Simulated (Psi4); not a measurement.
# CIF2 (SMILES F[C](F)I): a chain of runs

Wanted: a geometry optimisation (doublet CIF2, USVWN-RPA/def2-SVP), then a single-point energy (singlet [CIF2]+, SVWN-RPA/def2-SVP), then a geometry optimisation (singlet [CIF2]+, SVWN-RPA/def2-SVP), then a single-point energy (doublet CIF2, USVWN-RPA/def2-SVP) of CF2I. 

The results are computed with Psi4 1.11.

### 1 The structure to begin with

CIF2: 4 atoms, total charge 0, spin state doublet. SMILES: `F[C](F)I`. The coordinates come from a PBE0-D4/def2-TZVP relaxation. The run starts from this shape.

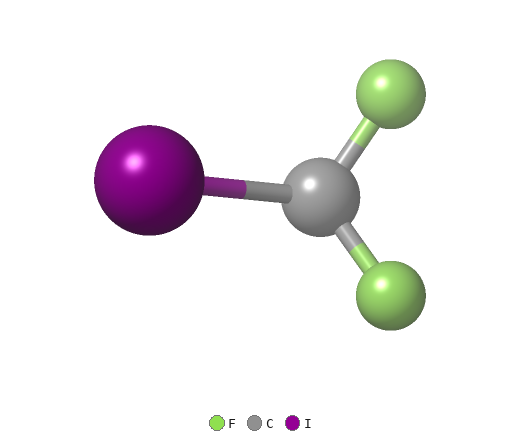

The structure, seen from a chosen angle (fluorine green, carbon grey, iodine purple).

### 2 A geometry optimisation at USVWN-RPA/def2-SVP (density fitting, core potential) (run 1)

Contents of input.dat:

```
memory 1600 MB

molecule molecule1 {
  0 2
  F      1.211500     0.084400     0.645900
  C     -0.052600    -0.099200     0.339800
  F     -0.252800    -1.355400     0.012400
  I     -0.850600     1.309900    -1.018500
}

set {
  basis def2-SVP
  reference uks
}

e_tot = optimize('svwn')
```

Launch:

```console
$ psi4 -n 1 input.dat output.dat
```

output.dat:

```text
Psi4 1.11 release

gradient() will perform analytic gradient computation.

   => Loading Basis Set <=

    Name: DEF2-SVP
    Role: ORBITAL
    Keyword: BASIS

    !!!  WARNING: ECP capability is in beta. Please check occupations closely.  !!!

         ---------------------------------------------------------
                                   SCF
                              UKS Reference
                        1 Threads,   1525 MiB Core
         ---------------------------------------------------------

  ==> Geometry <==

    Molecular point group: c1
    Full point group: C1

    Geometry (in Angstrom), charge = 0, multiplicity = 2:

       Center              X                  Y                   Z               Mass
    ------------   -----------------  -----------------  -----------------  -----------------
         F            1.722306793441    -0.712060029771     1.282797352910    18.998403162730
         C            0.458206793441    -0.895660029771     0.976697352910    12.000000000000
         F            0.258006793441    -2.151860029771     0.649297352910    18.998403162730
         I           -0.339793206559     0.513439970229    -0.381602647090   126.904471900000

  Running in c1 symmetry.

  Rotational constants: A =      0.37049  B =      0.07001  C =      0.05956 [cm^-1]
  Rotational constants: A =  11107.10928  B =   2098.70006  C =   1785.47764 [MHz]
  Nuclear repulsion =  182.572059995854886

  Charge       = 0
  Multiplicity = 2
  Electrons    = 49
  Nalpha       = 25
  Nbeta        = 24

  ==> Algorithm <==

  SCF Algorithm Type is DF.
  DIIS enabled.
  MOM disabled.
  Fractional occupation disabled.
  Guess Type is SAD.
  Energy threshold   = 1.00e-08
  Density threshold  = 1.00e-08
  Integral threshold = 1.00e-12

  ==> Primary Basis <==

  Basis Set: DEF2-SVP
    Blend: DEF2-SVP
    Number of shells: 28
    Number of basis functions: 68
    Number of Cartesian functions: 73
    Spherical Harmonics?: true
    Max angular momentum: 2

  Core potential: DEF2-SVP
    Number of shells: 4
    Number of ECP primitives: 29
    Number of ECP core electrons: 28
    Max angular momentum: 3

  ==> DFT Potential <==

   => LibXC <=

    Version 7.1.2

   => Composite Functional: SVWN <=

    Slater exchange
    Vosko, Wilk & Nusair (VWN5_RPA)

    Deriv               =              1
    GGA                 =          FALSE
    Meta                =          FALSE

    Exchange Hybrid     =          FALSE
    MP2 Hybrid          =          FALSE

   => Exchange Functionals <=

    1.0000         XC_LDA_X

   => Correlation Functionals <=

    1.0000   XC_LDA_C_VWN_RPA

   => LibXC Density Thresholds  <==

    XC_LDA_C_VWN_RPA:  1.00E-15
    XC_LDA_X:  1.00E-15

   => Molecular Quadrature <=

    Radial Scheme          =       TREUTLER
    Pruning Scheme         =           NONE
    Nuclear Scheme         =       TREUTLER

    Blocking Scheme        =         OCTREE
    BS radius alpha        =              1
    Pruning alpha          =              1
    Radial Points          =             75
    Spherical Points       =            302
    Total Points           =          85068
    Total Blocks           =            695
    Max Points             =            256
    Max Functions          =             67
    Weights Tolerance      =       1.00E-15

   => Loading Basis Set <=

    Name: (DEF2-SVP AUX)
    Role: JKFIT
    Keyword: DF_BASIS_SCF

  ==> Integral Setup <==

  DFHelper Memory: AOs need 0.018 GiB; user supplied 1.083 GiB.
  SCF_SUBTYPE=INCORE selected. In-core MEM_DF algorithm will be used.
  Using in-core AOs.

  ==> MemDFJK: Density-Fitted J/K Matrices <==

    J tasked:                   Yes
    K tasked:                    No
    wK tasked:                   No
    Memory [MiB]:              1109
    Algorithm:                 Core
    Schwarz Cutoff:           1E-12
    Mask sparsity (%):       0.4758
    Fitting Condition:        1E-10

   => Auxiliary Basis Set <=

  Basis Set: (DEF2-SVP AUX)
    Blend: DEF2-UNIVERSAL-JKFIT
    Number of shells: 121
    Number of basis functions: 447
    Number of Cartesian functions: 584
    Spherical Harmonics?: true
    Max angular momentum: 5

  Cached 100.0% of DFT collocation blocks in 0.034 [GiB].

  Minimum eigenvalue in the overlap matrix is 1.5839181050E-02.
  Reciprocal condition number of the overlap matrix is 4.3086498063E-03.
    Using symmetric orthogonalization.

  ==> Pre-Iterations <==

  SCF Guess: Superposition of Atomic Densities via on-the-fly atomic UHF (no occupation information).

   -------------------------
    Irrep   Nso     Nmo
   -------------------------
     A         68      68
   -------------------------
    Total      68      68
   -------------------------

  ==> Iterations <==

                           Total Energy        Delta E     RMS |[F,P]|

[... 1 line left out ...]
   @DF-UKS iter   1:  -533.96955405489825   -2.45403e+00   8.28603e-03 DIIS/ADIIS
[... 2 lines left out ...]
   @DF-UKS iter   4:  -534.18936622959109   -5.80549e-02   1.90901e-03 DIIS/ADIIS
[... 2 lines left out ...]
   @DF-UKS iter   7:  -534.19920267212058   -5.49268e-05   5.40833e-05 DIIS
[... 2 lines left out ...]
   @DF-UKS iter  10:  -534.19921288509352   -3.25970e-08   2.10538e-06 DIIS
[... 2 lines left out ...]
   @DF-UKS iter  13:  -534.19921289262311   -4.50200e-11   1.58152e-08 DIIS
[... 10 lines left out ...]
   @Spin Contamination Metric:   1.248777768E-03
[... 2 lines left out ...]
   @S   Expected:                5.000000000E-01
[... 46 lines left out ...]
  @DF-UKS Final Energy:  -534.19921289262368
[... 5 lines left out ...]
    Two-Electron Energy =                 540.7016827857517001
[... 2 lines left out ...]
    VV10 Nonlocal Energy =                  0.0000000000000000
[... 25 lines left out ...]
 Dipole Y            :         34.6990327          -34.6070108            0.0920219
[... 125 lines left out ...]
	                                 ==> Convergence Check <==
[... 8 lines left out ...]
	  Convergence Criteria     1.00e-06 *    3.00e-04 *             o    1.20e-03 *             o~
[... 119 lines left out ...]
                           Total Energy        Delta E     RMS |[F,P]|
[... 3 lines left out ...]
   @DF-UKS iter   2:  -534.19862581059510    6.09466e-04   5.28812e-04 DIIS/ADIIS
[... 2 lines left out ...]
   @DF-UKS iter   5:  -534.19938707818346   -1.95792e-06   3.70318e-06 DIIS
[... 2 lines left out ...]
   @DF-UKS iter   8:  -534.19938711304030   -2.88765e-11   2.02562e-08 DIIS
[... 10 lines left out ...]
   @Spin Contamination Metric:   1.245674837E-03
[... 2 lines left out ...]
   @S   Expected:                5.000000000E-01
[... 9 lines left out ...]
  @DF-UKS Final Energy:  -534.19938711304144
[... 5 lines left out ...]
    Two-Electron Energy =                 540.5582016436729873
[... 2 lines left out ...]
    VV10 Nonlocal Energy =                  0.0000000000000000
[... 25 lines left out ...]
 Dipole Y            :         34.7789295          -34.7195374            0.0593921
[... 88 lines left out ...]
	                                 ==> Convergence Check <==
[... 8 lines left out ...]
	  Convergence Criteria     1.00e-06 *    3.00e-04 *             o    1.20e-03 *             o
[... 88 lines left out ...]
   @DF-UKS iter   0:  -534.20367092898152   -5.34204e+02   2.59191e-04
[... 2 lines left out ...]
   @DF-UKS iter   3:  -534.19941121336137   -2.42863e-04   2.55081e-05 DIIS
[... 2 lines left out ...]
   @DF-UKS iter   6:  -534.19941273171935   -7.95649e-09   2.71661e-07 DIIS
[... 2 lines left out ...]
   @DF-UKS iter   9:  -534.19941273190648   -6.82121e-13   3.48507e-09 DIIS
[... 10 lines left out ...]
   @S^2 Expected:                7.500000000E-01
[... 2 lines left out ...]
   @S   Observed:                5.000000000E-01
[... 12 lines left out ...]
    Nuclear Repulsion Energy =            182.5573508404355323
[... 2 lines left out ...]
    DFT Exchange-Correlation Energy =     -47.4334395270067120
[... 2 lines left out ...]
    Total Energy =                       -534.1994127319064773
[... 25 lines left out ...]
 Dipole Z            :        -26.1184538           26.0284598           -0.0899940
[... 89 lines left out ...]
	Measures of convergence in internal coordinates in au.
[... 73 lines left out ...]
    Weights Tolerance      =       1.00E-15
[... 22 lines left out ...]
   @DF-UKS iter   1:  -534.19941259411678   -6.30610e-04   7.11058e-06 DIIS
[... 2 lines left out ...]
   @DF-UKS iter   4:  -534.19941272766584   -9.15600e-09   5.80890e-07 DIIS
[... 2 lines left out ...]
   @DF-UKS iter   7:  -534.19941272831818   -2.38742e-12   2.20135e-09 DIIS
[... 10 lines left out ...]
   @S^2 Expected:                7.500000000E-01
[... 2 lines left out ...]
   @S   Observed:                5.000000000E-01
[... 30 lines left out ...]
    Beta Virtual:

      25A     -0.163706    26A     -0.087009    27A      0.079930
      28A      0.101031    29A      0.196918    30A      0.299519
      31A      0.313101    32A      0.328275    33A      0.331376
[... 11 lines of this table left out ...]
      67A     18.567319    68A     55.454927

    Final Occupation by Irrep:
              A
    DOCC [    24 ]
    SOCC [     1 ]
    NA   [    25 ]
    NB   [    24 ]

  @DF-UKS Final Energy:  -534.19941272831818

   => Energetics <=

    Nuclear Repulsion Energy =            182.4880367417239881
    One-Electron Energy =               -1209.8432844664289405
    Two-Electron Energy =                 540.5885801813601574
    DFT Exchange-Correlation Energy =     -47.4327451849734487
    Empirical Dispersion Energy =           0.0000000000000000
    VV10 Nonlocal Energy =                  0.0000000000000000
    Total Energy =                       -534.1994127283181797

  UHF NO Occupations:
  HONO-2 :   23  A 1.9998645
  HONO-1 :   24  A 1.9996548
  HONO-0 :   25  A 1.0000000
  LUNO+0 :   26  A 0.0003452
  LUNO+1 :   27  A 0.0001355
  LUNO+2 :   28  A 0.0000711
  LUNO+3 :   29  A 0.0000411

Computation Completed

Properties will be evaluated at   0.000000,   0.000000,   0.000000 [a0]

Properties computed using the SCF density matrix

 Multipole Moments:

 ------------------------------------------------------------------------------------
     Multipole            Electronic (a.u.)      Nuclear  (a.u.)        Total (a.u.)
 ------------------------------------------------------------------------------------

 L = 1.  Multiply by 2.5417464519 to convert [e a0] to [Debye]
 Dipole X            :        -22.8933167           22.8911317           -0.0021850
 Dipole Y            :         34.7773254          -34.7354981            0.0418272
 Dipole Z            :        -26.1281202           26.0381027           -0.0900175
 Magnitude           :                                                    0.0992847

 ------------------------------------------------------------------------------------

	total time  =          1 seconds =       0.02 minutes

         ------------------------------------------------------------
                                   SCF GRAD
         ------------------------------------------------------------

  ==> Geometry <==

    Molecular point group: c1
    Full point group: C1

    Geometry (in Angstrom), charge = 0, multiplicity = 2:

       Center              X                  Y                   Z               Mass
    ------------   -----------------  -----------------  -----------------  -----------------
         F            1.720538443187    -0.717205761386     1.284930282508    18.998403162730
         C            0.465363872837    -0.907186048024     0.986273317003    12.000000000000
         F            0.261717019215    -2.151675695455     0.653818334230    18.998403162730
         I           -0.340760686151     0.515272615223    -0.383504276306   126.904471900000

  Nuclear repulsion =  182.488036741723988

   => Molecular Quadrature <=

    Radial Scheme          =       TREUTLER
    Pruning Scheme         =           NONE
    Nuclear Scheme         =       TREUTLER

    Blocking Scheme        =         OCTREE
    BS radius alpha        =              1
    Pruning alpha          =              1
    Radial Points          =             75
    Spherical Points       =            302
    Total Points           =          85081
    Total Blocks           =            699
    Max Points             =            256
    Max Functions          =             67
    Weights Tolerance      =       1.00E-15

  -Total Gradient:
     Atom            X                  Y                   Z
    ------   -----------------  -----------------  -----------------
       1        0.000059664712     0.000068113146     0.000004568483
       2        0.000048861825    -0.000014474600    -0.000079047086
       3       -0.000059815603    -0.000049635060    -0.000047192176
       4       -0.000049256915     0.000061825180    -0.000026690725

	total time  =          1 seconds =       0.02 minutes

    			-----------------------------------------

    			 OPTKING 3.0: for geometry optimizations

    			        with contributions from

    			-----------------------------------------

	                            ===> Fragment 1 <==

	 Z (Atomic Numbers)          Masses                          Geom
	       9.000000            18.998403          3.25134645 -1.35532246  2.42816632
	       6.000000            12.000000          0.87941027 -1.71433318  1.86378645
	       9.000000            18.998403          0.49457349 -4.06607778  1.23553759
	      53.000000            126.904472        -0.64394437  0.97372412 -0.72471805

	 - Coordinate -           - BOHR/RAD -       - ANG/DEG -
	 R(1,2)           =         2.464446           1.304129
	 R(2,3)           =         2.464447           1.304129
	 R(2,4)           =         4.030709           2.132959
[... 5 lines of this table left out ...]
	 O(4,2,1,3)       =         0.760728          43.586487

	        --- Internal Coordinate Step in ANG or DEG, aJ/ANG or AJ/DEG ---
	-------------------------------------------------------------------------------
	           Coordinate      Previous         Force          Change          New
	           ----------      --------        ------          ------        ------
	               R(1,2)       1.30413       -0.00059       -0.00004       1.30408
	               R(2,3)       1.30413       -0.00059       -0.00004       1.30408
	               R(2,4)       2.13296       -0.00038       -0.00010       2.13286
[... 5 lines of this table left out ...]
	           O(4,2,1,3)      43.58649        0.00000        0.03366      43.62015
	-------------------------------------------------------------------------------

	                                 ==> Convergence Check <==

	Measures of convergence in internal coordinates in au.

	Criteria marked as inactive (o), active & met (*), and active & unmet ( ).

	----------------------------------------------------------------------------------------------
	   Step    Total Energy     Delta E     Max Force     RMS Force      Max Disp      RMS Disp
	----------------------------------------------------------------------------------------------
	  Convergence Criteria     1.00e-06 *    3.00e-04 *             o    1.20e-03 *             o
	----------------------------------------------------------------------------------------------
	     4    -534.19941273    3.59e-09 *    7.13e-05 *    4.94e-05 o    7.05e-04 *    4.17e-04 o  ~
	----------------------------------------------------------------------------------------------

Next Geometry in Ang
	Fragment 1 (Ang)

	    F   1.7204477407  -0.7173083515   1.2847684284
	    C   0.4652075655  -0.9071146796   0.9864721306
	    F   0.2618692295  -2.1515393756   0.6537615937
	    I  -0.3406658867   0.5151675171  -0.3834844952

    Final optimized geometry and variables:
    Molecular point group: c1
    Full point group: C1

    Geometry (in Angstrom), charge = 0, multiplicity = 2:

    F            1.720538443187    -0.717205761386     1.284930282508
    C            0.465363872837    -0.907186048024     0.986273317003
    F            0.261717019215    -2.151675695455     0.653818334230
    I           -0.340760686151     0.515272615223    -0.383504276306

    Psi4 run time: 0:00:09.20

[set-up sections that repeat, and orbital energies of the middle runs, are left out above]
```

On the terminal:

```text
Optimizer: Optimization complete!
```

It took 10 s on 1 thread of Intel Xeon 6975P-C (Granite Rapids), shared host; peak memory 0.3 GiB.

The path in brief:

```
step  energy from the first frame kept (eV)  largest force (eV/Å)
   0                                 0.0000                0.6201
   1                                -0.0047                0.2194
   2                                -0.0054                0.0169
   3                                -0.0054                0.0048
```

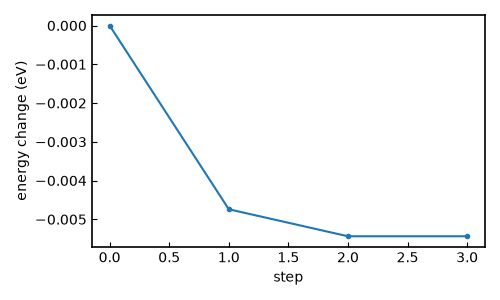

Energy along the run.

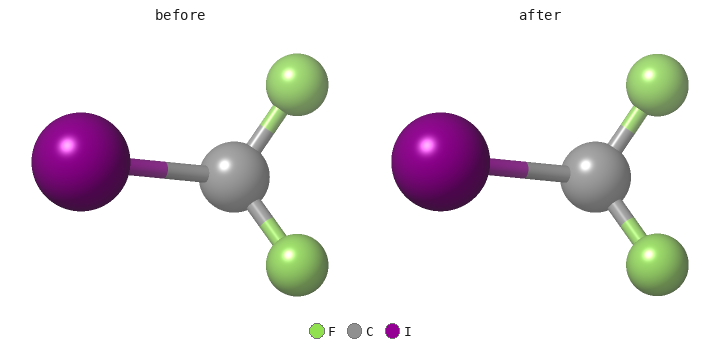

Before and after, at one scale.

After the run. Bond lengths: F1–C2 1.304 Å, C2–F3 1.304 Å, C2–I4 2.133 Å. Angles: F1–C2–F3 110.3°, F1–C2–I4 114.4°, F3–C2–I4 114.4°.

### 3 The singlet cation: the energy at SVWN-RPA/def2-SVP (density fitting, core potential) (run 2)

Contents of job.py:

```python
import psi4

psi4.set_memory(1600000000)
psi4.set_num_threads(1)
psi4.core.set_output_file('run.log', False)

m = psi4.geometry("""
1 1
F      1.209732     0.079254     0.648033
C     -0.045443    -0.110726     0.349376
F     -0.249090    -1.355216     0.016921
I     -0.851567     1.311733    -1.020402
""")

psi4.set_options(dict(basis='def2-SVP'))

e_tot = psi4.energy("svwn")
print(f'svwn energy: {e_tot:.10f} Eh')
for k, v in sorted(psi4.core.scalar_variables().items()):
    print(f'{k:45s} {v:18.10f}')
```

Launch:

```console
$ python job.py
```

run.log, shortened:

```text
[...]
    !!!  WARNING: ECP capability is in beta. Please check occupations closely.  !!!
[...]
  Running in c1 symmetry.
[...]
  Nuclear repulsion =  182.488000691167599
[...]
  Multiplicity = 1
[...]
  Nalpha       = 24
  Nbeta        = 24
[...]
    Number of basis functions: 68
[...]
   @DF-RKS iter   1:  -533.63205910063209   -2.11156e+00   8.08693e-03 ADIIS/DIIS
[...]
   @DF-RKS iter  11:  -533.85525898284823   -5.13398e-08   4.46888e-07 DIIS
[...]
    Orbital Energies [Eh]
    ---------------------
    Doubly Occupied:
       1A    -24.454246     2A    -24.454226     3A    -10.324065
       4A     -6.901216     5A     -4.980523     6A     -4.961474
       7A     -4.955313     8A     -2.126906     9A     -2.122858
      10A     -2.117810    11A     -2.102418    12A     -2.102087
      13A     -1.486602    14A     -1.418137    15A     -0.977605
      16A     -0.893253    17A     -0.828264    18A     -0.781850
      19A     -0.776159    20A     -0.695986    21A     -0.670898
      22A     -0.646372    23A     -0.536155    24A     -0.518529
[...]
  @DF-RKS Final Energy:  -533.85525898284823
   => Energetics <=
    Nuclear Repulsion Energy =            182.4880006911675991
    One-Electron Energy =               -1196.6491197305008427
    Two-Electron Energy =                 527.3153206765466621
    DFT Exchange-Correlation Energy =     -47.0094606200616099
    Empirical Dispersion Energy =           0.0000000000000000
    VV10 Nonlocal Energy =                  0.0000000000000000
    Total Energy =                       -533.8552589828482269
[...]
 Multipole Moments:
 ------------------------------------------------------------------------------------
     Multipole            Electronic (a.u.)      Nuclear  (a.u.)        Total (a.u.)
 ------------------------------------------------------------------------------------
 L = 1.  Multiply by 2.5417464519 to convert [e a0] to [Debye]
 Dipole X            :        -22.7484927           22.8911230            0.1426303
 Dipole Y            :         34.4295678          -34.7355091           -0.3059413
 Dipole Z            :        -25.6724110           26.0381106            0.3656996
 Magnitude           :                                                    0.4976743
[...]
```

On the terminal:

```text
svwn energy: -533.8552589828 Eh
CURRENT ENERGY                                   -533.8552589828
CURRENT REFERENCE ENERGY                         -533.8552589828
DD SOLVATION ENERGY                                 0.0000000000
DFT FUNCTIONAL TOTAL ENERGY                      -533.8552589828
DFT TOTAL ENERGY                                 -533.8552589828
DFT VV10 ENERGY                                     0.0000000000
DFT XC ENERGY                                     -47.0094606201
GRID ELECTRONS ALPHA                               23.9999991905
GRID ELECTRONS BETA                                23.9999991905
GRID ELECTRONS TOTAL                               47.9999983811
NUCLEAR REPULSION ENERGY                          182.4880006912
ONE-ELECTRON ENERGY                             -1196.6491197305
PCM POLARIZATION ENERGY                             0.0000000000
PE ENERGY                                           0.0000000000
SCF ITERATION ENERGY                             -533.8552589828
SCF ITERATIONS                                     11.0000000000
SCF TOTAL ENERGY                                 -533.8552589828
TWO-ELECTRON ENERGY                               527.3153206765
XC GRID RADIAL POINTS                              75.0000000000
XC GRID SPHERICAL POINTS                          302.0000000000
XC GRID TOTAL POINTS                            85078.0000000000
```

It took 2.4 s on 1 thread of Intel Xeon 6975P-C (Granite Rapids), shared host; peak memory 0.25 GiB.

(Continued in part 2 of 2.)
